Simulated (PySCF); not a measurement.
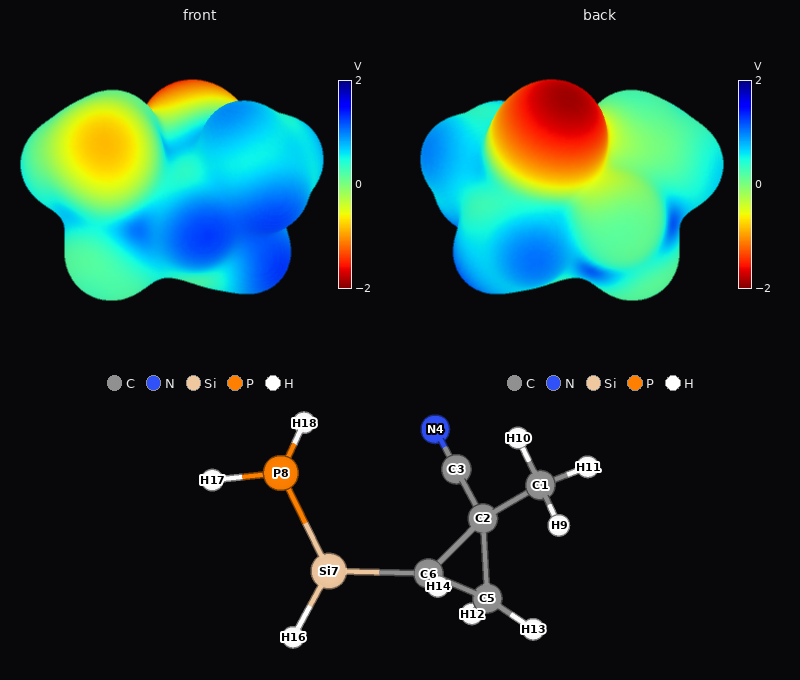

Figure. C₅H₁₀NPSi. The molecular electrostatic potential painted on the density surface at 0.002 e/bohr³, seen from the front and from behind; the colour scale runs from red (negative) to blue (positive). The bare structure is drawn below in the same view.

Geometry: GFN2-xTB.

The calculation used wB97X-D/def2-SVPD, SCF density, gas phase in PySCF 2.14.0.

The calculation's input:

```
{"job": {"kind": "uv", "xc": "wB97X-D", "basis": "def2-SVPD", "nstates": 8, "ntriplets": 3}, "charge": 0, "multiplicity": 1}
C     -1.814463     0.978004    -1.087311
C     -1.030097     0.164519    -0.079020
C     -0.837093     0.830631     1.162947
N     -0.682507     1.376211     2.158800
C     -1.187121    -1.333180    -0.031455
C      0.087324    -0.746928    -0.552503
Si     1.702015    -0.875143     0.424741
P      2.788447     1.042332     0.037197
H     -1.935996     0.413457    -2.009206
H     -1.292109     1.907123    -1.312810
H     -2.801223     1.224661    -0.696210
H     -1.172392    -1.815323     0.935071
H     -1.883511    -1.777041    -0.728626
H      0.200718    -0.765641    -1.631316
H      1.400594    -1.162209     1.830073
H      2.483146    -1.982084    -0.137364
H      3.843853     0.754423     0.882404
H      2.121655     1.772505     1.002937
```

Launched as:

```sh
OMP_NUM_THREADS=1 python probes_run.py task.json out
```

**Describe the electrostatic potential map.**

The most negative region (about −1.9 V) lies over N4, the most positive (about +1.3 V) over H9, H13 and H14. N4 is a likely acceptor of a hydrogen bond.

**How polar is the molecule by this calculation?**

Its dipole moment is 3.73 D.

The TDDFT wB97X-D/def2-SVPD run behind this (18 atoms in its input) took 3.1 min of wall time on one thread of Intel Xeon at 2.5 GHz, with a peak memory of 1.1 GiB. The host was shared with other jobs.
